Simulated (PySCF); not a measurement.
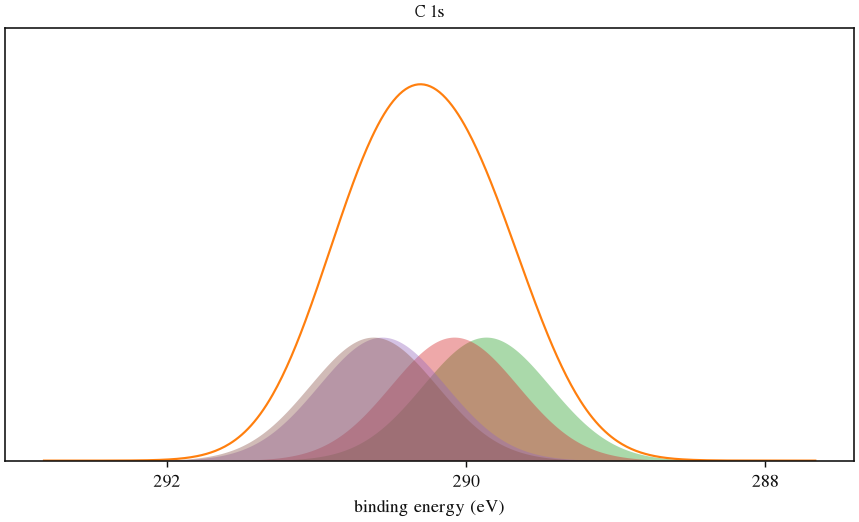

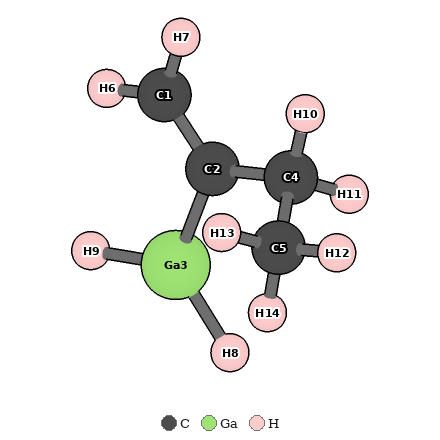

Simulated XPS of C₄H₉Ga, SMILES C=[C]([GaH2])CC, singlet. Vertical core-electron binding energies by ΔSCF (SCAN, pcX-2 on the ionised atom, pcseg-1 elsewhere, spin-free X2C; PySCF 2.14.0, at a PBE0-D3(BJ)/def2-SVP geometry (no frequency check)), gas phase, against the vacuum level. One atom of each kind was ionised; within a panel, areas follow the number of like atoms, Gaussians of 1.0 eV full width. Only the regions named are shown. Lines closer than the width merge in the curve.

Q: Assign the components.

A:
```tsv
level	atoms	binding energy (eV)
C 1s	C4	290.6
C 1s	C5	290.6
C 1s	C1	290.1
C 1s	C2	289.9
```

Q: How large is the chemical shift across the C 1s region?

A: 0.8 eV, from C2 at 289.9 eV to C4 at 290.6 eV.

Caveats: one conformer of a flexible molecule.

Timing: the PySCF run behind this (14 atoms in its input) took 42 s (wall time) on one thread of Intel Xeon Platinum 8259CL, with a peak memory of 0.61 GiB. The host was shared with other jobs, which can slow a run.
